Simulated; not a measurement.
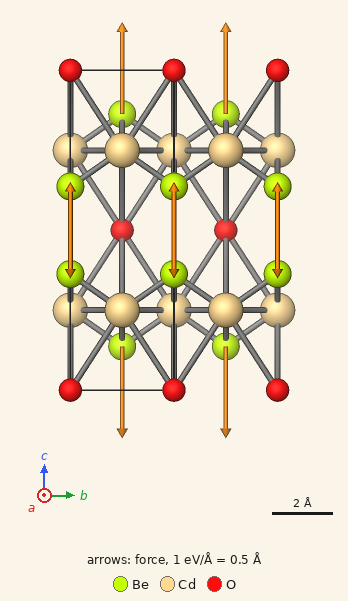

Starting geometry of a crystal of Be2Cd2O (a generated structure, set up in Fmmm) (coarse preliminary run) with the computed forces as orange arrows. Style: ball-and-stick. Shown: the conventional cell (2 times the calculation's cell), repeated 1 × 2 × 1 with one cell outlined, along the a axis. Lengths and directions refer to the drawn axes.

Computed with DFT PBE, scalar-relativistic, plane waves, PAW. Settings: plane-wave cutoff 420 eV; k-point mesh 6 × 6 × 6; occupations gaussian; smearing width 0.1 eV; no spin polarisation; cell and atoms relaxed; force threshold 0.04 eV/Å; at most 70 steps.

Q: What follows when this structure is relaxed?

A: It isn't relaxed: the largest force vector, on Be atoms, is 6.19 eV/Å. Measured relative to the changing cell, the final displacements run against the starting forces (cosine between the two patterns −1.00). The largest moves relative to the cell, 3.03 Å, are those of Be atoms. Cd and O stay in place. Cell: a = b 3.484 → 4.248 Å (+21.9 %), c 10.753 → 12.256 Å (+14.0 %), γ 90.6° → 90.0°. Volume +69.4 %. Near-neighbour distances that change, for instance: Be–O 3.905 → 1.422 Å, Be–Cd 2.125 → 2.685 Å, Cd–Cd 2.451 → 3.004 Å, Cd–Cd 2.476 → 3.005 Å. New near contacts form: Be–O (3.91 → 1.42 Å). The space group (tolerance 0.01 Å) goes from Fmmm (No. 69) to I4/mmm (No. 139). After 39 accepted moves (43 points after the start) the energy has fallen by 2404 meV per atom. Largest force component: 6.2 eV/Å at the start, 0.017 eV/Å at the end. The pressure goes from 53.11 to 0.24 GPa. At 4 points the geometry stayed and the basis and grid were re-selected for the new cell (energy shift of 18.7 meV per atom at most each time). Cost: 5.1 min on 1 thread of AMD EPYC 7R43 64-Core Processor (Zen 3), with other jobs on the host, peak memory 0.5 GiB.
